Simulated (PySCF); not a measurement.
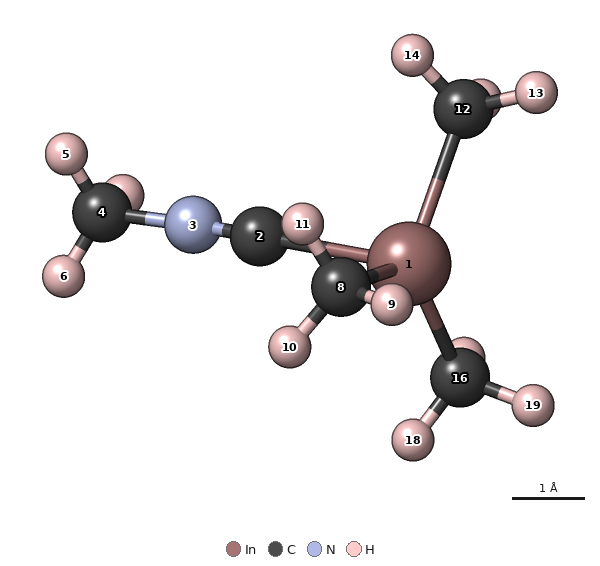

Fig. 1: The input geometry (ball-and-stick view, seen at a tilt; atoms are numbered from 1 in the order of the input). Sticks mark near contacts. Bond lengths as drawn: C–H 1.01 to 1.16 Å, C–In 2.16 to 2.48 Å and C–N 1.14 to 1.41 Å.

# C₅H₁₂InN: geometry relaxation

- system: C₅H₁₂InN (In(CNMe)Me3)
- method: PBE0-D3(BJ)/def2-SVP geometry optimisation, gas phase (PySCF 2.14.0)

It belongs to a series of runs on one base structure; here: donor: NH3 to CNMe.

**Input**
```
{"job": {"xc": "PBE0", "basis": "def2-SVP", "d3": "d3bj", "grid": 1, "maxiter": 30, "shake": 0.03, "kind": "geom"}, "charge": 0, "multiplicity": 1}
In     0.054890    -0.079320    -1.300070
C      0.010430    -0.024770     1.178040
N     -0.055500    -0.020580     2.313000
C      0.080820    -0.008320     3.720180
H      0.488370     0.851880     4.069420
H      0.470760    -0.896800     4.091740
H     -1.025660    -0.013300     4.074140
C      2.255000     0.025760    -1.560830
H      2.482390    -0.053700    -2.538450
H      2.649760    -0.835440    -0.982200
H      2.601760     0.926820    -1.127490
C     -1.069420     1.944490    -1.449280
H     -1.230110     2.294840    -2.538240
H     -0.605290     2.718530    -0.887440
H     -2.115260     1.835060    -1.079430
C     -1.115890    -1.892360    -1.441280
H     -2.047540    -1.855130    -0.919260
H     -0.542190    -2.731770    -1.040800
H     -1.350080    -2.192420    -2.497130
```

The first line tells a small driver script what to run in PySCF; the rest is the geometry in Å.

Hardware: 1 CPU thread, shared host.

Command:
```bash
OMP_NUM_THREADS=1 python <driver script> task.json out
```

**Log**
```
step   0  E = -442.05591048  max force = 0.111312
step   1  E = -442.08679813  max force = 0.010868
step   2  E = -442.08829906  max force = 0.005121
step   3  E = -442.08873726  max force = 0.002782
step   4  E = -442.08883185  max force = 0.001519
step   5  E = -442.08891498  max force = 0.001362
step   6  E = -442.08893343  max force = 0.000717
step   7  E = -442.08894522  max force = 0.000158
optimisation converged
```

**Trajectory as extended XYZ (Å, eV, eV/Å), 8 frames, from step=0 to step=7**
```
19
Properties=species:S:1:pos:R:3:forces:R:3 step=0 energy=-12028.95402
In    0.0549   -0.0793   -1.3001   -0.3176   1.4295  -0.0723
C     0.0104   -0.0248    1.1780    0.0149  -0.0734  -3.6523
N    -0.0555   -0.0206    2.3130    0.9446   0.0481   3.6231
C     0.0808   -0.0083    3.7202   -5.7239  -1.1753  -1.6632
H     0.4884    0.8519    4.0694    1.8474   2.9478   1.0920
H     0.4708   -0.8968    4.0917    1.3650  -1.8736   0.6496
H    -1.0257   -0.0133    4.0741    1.6110   0.1001  -0.0710
C     2.2550    0.0258   -1.5608   -2.0437  -1.4642   3.8127
H     2.4824   -0.0537   -2.5385    1.0925  -0.2943  -3.9059
H     2.6498   -0.8354   -0.9822    0.1153   0.2653  -0.3214
H     2.6018    0.9268   -1.1275    0.5706   1.3191   0.4871
C    -1.0694    1.9445   -1.4493   -1.2077  -1.4867  -2.0211
H    -1.2301    2.2948   -2.5382    0.5586  -0.4434   1.3680
H    -0.6053    2.7185   -0.8874    0.7471   1.0251   0.6307
H    -2.1153    1.8351   -1.0794    0.3944  -0.1083   0.0868
C    -1.1159   -1.8924   -1.4413    0.6849  -0.5773  -1.4077
H    -2.0475   -1.8551   -0.9193   -1.0014   0.2211   0.6245
H    -0.5422   -2.7318   -1.0408    0.1925  -0.2314   0.2200
H    -1.3501   -2.1924   -2.4971    0.1554   0.3718   0.5203
19
Properties=species:S:1:pos:R:3:forces:R:3 step=1 energy=-12029.79452
In    0.0389   -0.0326   -1.3067    0.0283   0.0051   0.0295
C     0.0108   -0.0034    1.1676   -0.0608  -0.0717  -0.1303
N    -0.0609   -0.0030    2.3281    0.1370   0.0440   0.2904
C    -0.0085    0.0052    3.7391   -0.5588  -0.0980  -0.1432
H     0.4979    0.9174    4.0750    0.2230  -0.0797   0.1141
H     0.4825   -0.9144    4.0816    0.2516   0.1159   0.1033
H    -1.0259    0.0052    4.1673    0.0536   0.0425  -0.1852
C     2.2090    0.0417   -1.5623   -0.3848  -0.2317   0.2951
H     2.4700   -0.0318   -2.6250    0.1513   0.0610  -0.0392
H     2.6374   -0.8112   -1.0162    0.1889  -0.0058  -0.0952
H     2.5864    0.9748   -1.1226    0.1130   0.0462  -0.1329
C    -1.0370    1.8397   -1.4343   -0.4307   0.1556  -0.0543
H    -1.1497    2.1706   -2.4778    0.1264   0.0709  -0.0460
H    -0.5420    2.6393   -0.8617   -0.0129   0.0143  -0.0523
H    -2.0639    1.7099   -1.0503    0.0912   0.0504   0.0794
C    -1.1243   -1.8679   -1.4767    0.1230  -0.3133  -0.0658
H    -2.0839   -1.8082   -0.9398    0.0352   0.0665   0.0187
H    -0.5518   -2.7210   -1.0740   -0.0693   0.0337   0.0367
H    -1.3478   -2.1167   -2.5267   -0.0051   0.0941  -0.0227
19
Properties=species:S:1:pos:R:3:forces:R:3 step=2 energy=-12029.83536
In    0.0386   -0.0266   -1.3027   -0.1233   0.2634   0.0307
C     0.0284   -0.0086    1.1808   -0.0753  -0.0434   0.1285
N    -0.0394   -0.0083    2.3439    0.1719   0.0250  -0.0961
C    -0.0192   -0.0016    3.7530   -0.0306  -0.0178  -0.0497
H     0.4994    0.9021    4.1096    0.0148  -0.1141   0.0063
H     0.4905   -0.9071    4.1168    0.0386   0.1070   0.0087
H    -1.0445    0.0010    4.1427   -0.0926   0.0168   0.0065
C     2.2149    0.0143   -1.5613   -0.1894  -0.0573   0.0582
H     2.4852   -0.0557   -2.6275    0.0195   0.0449   0.0733
H     2.6700   -0.8357   -1.0314    0.0604  -0.0130  -0.0295
H     2.6189    0.9487   -1.1428    0.0478  -0.0103  -0.0817
C    -1.0808    1.8715   -1.4443    0.0189  -0.1392   0.0177
H    -1.1783    2.1996   -2.4897    0.0518   0.0089  -0.0629
H    -0.5854    2.6798   -0.8822    0.0061  -0.0390  -0.0226
H    -2.1019    1.7472   -1.0501    0.0203  -0.0090   0.0393
C    -1.1102   -1.8781   -1.4800    0.0569  -0.1256   0.0073
H    -2.0701   -1.8069   -0.9432    0.0431   0.0298  -0.0171
H    -0.5464   -2.7339   -1.0735   -0.0308   0.0315   0.0078
H    -1.3323   -2.1082   -2.5336   -0.0082   0.0414  -0.0248
19
Properties=species:S:1:pos:R:3:forces:R:3 step=3 energy=-12029.84728
In    0.0313   -0.0129   -1.2957   -0.0376   0.0260   0.0575
C     0.0429   -0.0082    1.1913   -0.0616  -0.0284   0.0998
N    -0.0174   -0.0088    2.3546    0.1431   0.0116  -0.1097
C    -0.0277   -0.0045    3.7622    0.0536   0.0186   0.0313
H     0.4937    0.8901    4.1365   -0.0585  -0.0267  -0.0331
H     0.4899   -0.8979    4.1428   -0.0507   0.0085  -0.0283
H    -1.0641   -0.0006    4.1252   -0.0135  -0.0021   0.0361
C     2.1999    0.0106   -1.5634    0.0142  -0.0019  -0.0239
H     2.4673   -0.0530   -2.6311   -0.0286   0.0088   0.0360
H     2.6747   -0.8394   -1.0494   -0.0063   0.0002  -0.0017
H     2.6260    0.9436   -1.1634    0.0153  -0.0070  -0.0111
C    -1.0869    1.8627   -1.4452    0.0353   0.0258  -0.0347
H    -1.1723    2.1847   -2.4957   -0.0155  -0.0161   0.0165
H    -0.5852    2.6716   -0.8911    0.0007  -0.0108  -0.0026
H    -2.1041    1.7426   -1.0422   -0.0131   0.0074  -0.0121
C    -1.1023   -1.8737   -1.4835    0.0284  -0.0126   0.0008
H    -2.0611   -1.7966   -0.9475    0.0009  -0.0018  -0.0124
H    -0.5432   -2.7313   -1.0785   -0.0039  -0.0001  -0.0078
H    -1.3242   -2.0855   -2.5413   -0.0023   0.0006  -0.0005
19
Properties=species:S:1:pos:R:3:forces:R:3 step=4 energy=-12029.84986
In    0.0274   -0.0091   -1.2887   -0.0313   0.0056   0.0540
C     0.0506   -0.0107    1.1981   -0.0462  -0.0185   0.0050
N    -0.0033   -0.0114    2.3609    0.0781   0.0086  -0.0176
C    -0.0287   -0.0079    3.7681    0.0220   0.0118   0.0271
H     0.4875    0.8859    4.1474   -0.0304   0.0079  -0.0137
H     0.4850   -0.9007    4.1524   -0.0301  -0.0176  -0.0105
H    -1.0687   -0.0046    4.1242    0.0101  -0.0044   0.0007
C     2.1936    0.0114   -1.5645    0.0422   0.0110  -0.0167
H     2.4520   -0.0510   -2.6336   -0.0216  -0.0046   0.0011
H     2.6725   -0.8398   -1.0563   -0.0128  -0.0017   0.0012
H     2.6292    0.9428   -1.1712    0.0024  -0.0032   0.0061
C    -1.0876    1.8666   -1.4487    0.0271   0.0123  -0.0128
H    -1.1705    2.1813   -2.5011   -0.0147  -0.0114  -0.0002
H    -0.5829    2.6768   -0.8998    0.0013  -0.0009   0.0022
H    -2.1058    1.7534   -1.0463   -0.0094   0.0072  -0.0110
C    -1.0980   -1.8747   -1.4831    0.0161   0.0159  -0.0056
H    -2.0582   -1.8009   -0.9497   -0.0088  -0.0088  -0.0045
H    -0.5386   -2.7329   -1.0808    0.0045  -0.0049  -0.0047
H    -1.3181   -2.0810   -2.5425    0.0015  -0.0043   0.0000
19
Properties=species:S:1:pos:R:3:forces:R:3 step=5 energy=-12029.85212
In    0.0195   -0.0028   -1.2745    0.0060  -0.0066   0.0351
C     0.0599   -0.0148    1.2089   -0.0228  -0.0029  -0.0700
N     0.0189   -0.0160    2.3715    0.0119   0.0029   0.0493
C    -0.0274   -0.0147    3.7782   -0.0172  -0.0045   0.0023
H     0.4778    0.8800    4.1662    0.0143   0.0262   0.0089
H     0.4763   -0.9095    4.1682    0.0070  -0.0208   0.0064
H    -1.0729   -0.0127    4.1174   -0.0007  -0.0035  -0.0080
C     2.1848    0.0142   -1.5661    0.0307   0.0155  -0.0031
H     2.4254   -0.0481   -2.6387   -0.0048  -0.0122  -0.0254
H     2.6661   -0.8407   -1.0667   -0.0110  -0.0041   0.0016
H     2.6341    0.9423   -1.1803   -0.0113  -0.0015   0.0149
C    -1.0880    1.8745   -1.4541    0.0009   0.0011   0.0007
H    -1.1675    2.1741   -2.5111   -0.0013  -0.0054  -0.0027
H    -0.5786    2.6877   -0.9145   -0.0010   0.0086  -0.0006
H    -2.1089    1.7743   -1.0546   -0.0003   0.0043  -0.0018
C    -1.0918   -1.8750   -1.4821   -0.0067   0.0241  -0.0089
H    -2.0558   -1.8126   -0.9542   -0.0074  -0.0127   0.0016
H    -0.5286   -2.7329   -1.0848    0.0082  -0.0035   0.0001
H    -1.3059   -2.0737   -2.5442    0.0056  -0.0051  -0.0003
19
Properties=species:S:1:pos:R:3:forces:R:3 step=6 energy=-12029.85262
In    0.0163    0.0001   -1.2681    0.0053   0.0007   0.0216
C     0.0594   -0.0156    1.2120   -0.0149   0.0015  -0.0369
N     0.0243   -0.0173    2.3750   -0.0025   0.0009   0.0272
C    -0.0251   -0.0178    3.7818   -0.0231  -0.0062  -0.0037
H     0.4780    0.8773    4.1721    0.0148   0.0115   0.0081
H     0.4764   -0.9143    4.1717    0.0105  -0.0065   0.0059
H    -1.0721   -0.0167    4.1174    0.0065  -0.0013  -0.0080
C     2.1814    0.0150   -1.5649    0.0153   0.0062  -0.0058
H     2.4160   -0.0480   -2.6390    0.0012  -0.0057  -0.0125
H     2.6606   -0.8426   -1.0680   -0.0048  -0.0023   0.0005
H     2.6338    0.9413   -1.1788   -0.0074  -0.0019   0.0085
C    -1.0886    1.8787   -1.4562   -0.0025  -0.0043   0.0049
H    -1.1658    2.1712   -2.5153    0.0024  -0.0024  -0.0040
H    -0.5787    2.6945   -0.9209   -0.0011   0.0063  -0.0027
H    -2.1108    1.7837   -1.0588    0.0020   0.0014   0.0019
C    -1.0897   -1.8743   -1.4830   -0.0100   0.0129  -0.0059
H    -2.0562   -1.8199   -0.9586   -0.0020  -0.0084   0.0004
H    -0.5233   -2.7310   -1.0873    0.0058  -0.0004   0.0011
H    -1.2987   -2.0709   -2.5465    0.0046  -0.0022  -0.0006
19
Properties=species:S:1:pos:R:3:forces:R:3 step=7 energy=-12029.85294
In    0.0127    0.0035   -1.2624    0.0065   0.0034   0.0064
C     0.0538   -0.0152    1.2140   -0.0081   0.0037   0.0059
N     0.0249   -0.0180    2.3775   -0.0068  -0.0010  -0.0046
C    -0.0214   -0.0210    3.7845   -0.0026  -0.0028  -0.0063
H     0.4829    0.8739    4.1756    0.0053  -0.0051   0.0020
H     0.4807   -0.9187    4.1718    0.0057   0.0055   0.0015
H    -1.0678   -0.0206    4.1212   -0.0003   0.0006  -0.0002
C     2.1786    0.0150   -1.5613   -0.0059  -0.0052  -0.0072
H     2.4108   -0.0480   -2.6364    0.0029   0.0028   0.0040
H     2.6542   -0.8455   -1.0660    0.0012  -0.0002   0.0000
H     2.6328    0.9392   -1.1725    0.0000  -0.0007   0.0008
C    -1.0901    1.8825   -1.4580   -0.0015  -0.0012   0.0026
H    -1.1645    2.1681   -2.5193    0.0015  -0.0003  -0.0015
H    -0.5809    2.7015   -0.9269   -0.0005   0.0019  -0.0035
H    -2.1135    1.7913   -1.0629    0.0020  -0.0010   0.0030
C    -1.0886   -1.8725   -1.4861   -0.0049  -0.0016  -0.0020
H    -2.0581   -1.8271   -0.9662    0.0018  -0.0013  -0.0011
H    -0.5188   -2.7274   -1.0908    0.0016   0.0017   0.0008
H    -1.2904   -2.0676   -2.5513    0.0021   0.0008  -0.0007
```

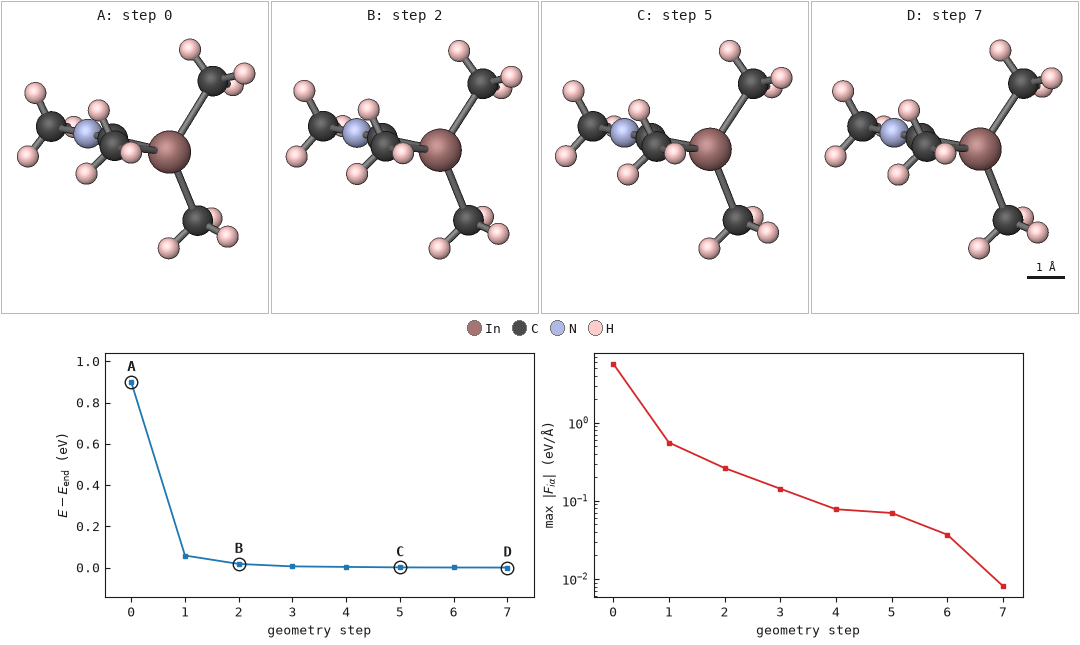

Fig. 2: Frames of the relaxation (ball-and-stick view, seen at a tilt) above the curves, on which the letters mark them (steps are counted from 0).

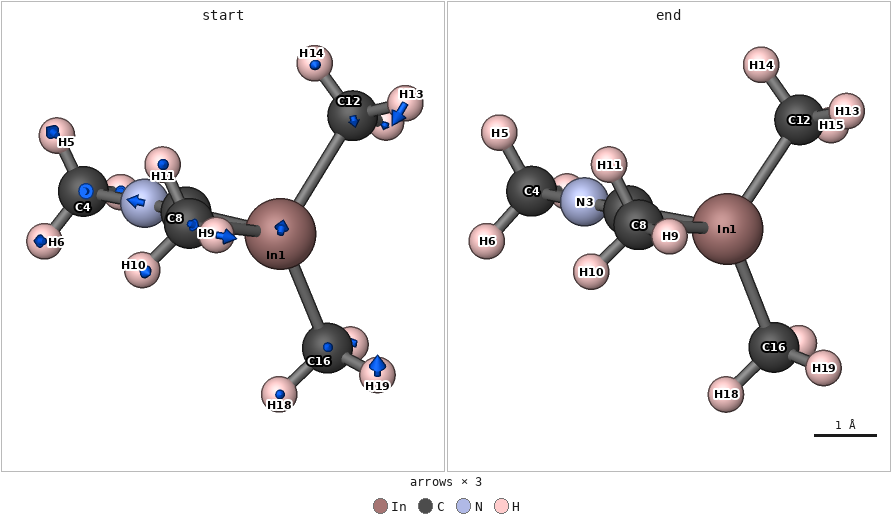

Fig. 3: Before (left) and after (right) the relaxation, at one scale (ball-and-stick view, seen at a tilt). The blue arrows give the displacements, magnified 3 times. The largest move after the best rigid fit is that of H13, 0.15 Å. Largest moves by element: H 0.15 Å, C 0.12 Å, N 0.10 Å, In 0.10 Å. Among the contacts that change: In1–C12 2.320 → 2.187 Å, C4–H5 1.014 → 1.099 Å, C4–H6 1.039 → 1.099 Å, C12–H13 1.155 → 1.102 Å. Among the angles that change: C2–N3–C4 171.1° → 179.5°, H5–C4–H6 116.8° → 109.3°, N3–C4–H7 102.2° → 109.7°. Over 7 geometry steps the energy falls by 0.899 eV. Largest force component: 5.7 eV/Å at the start, 0.0081 eV/Å at the end. (Atoms are counted from 1 in the order of the input.)

**Key numbers**

```csv
quantity,value
outcome,converged
total energy,−442.088945 hartree
dipole moment,6.90 D
point group,C1
wall time,2.2 min
peak memory,0.72 GiB
```

Hardware: one thread of Arm Neoverse V2. The machine was shared with other jobs.
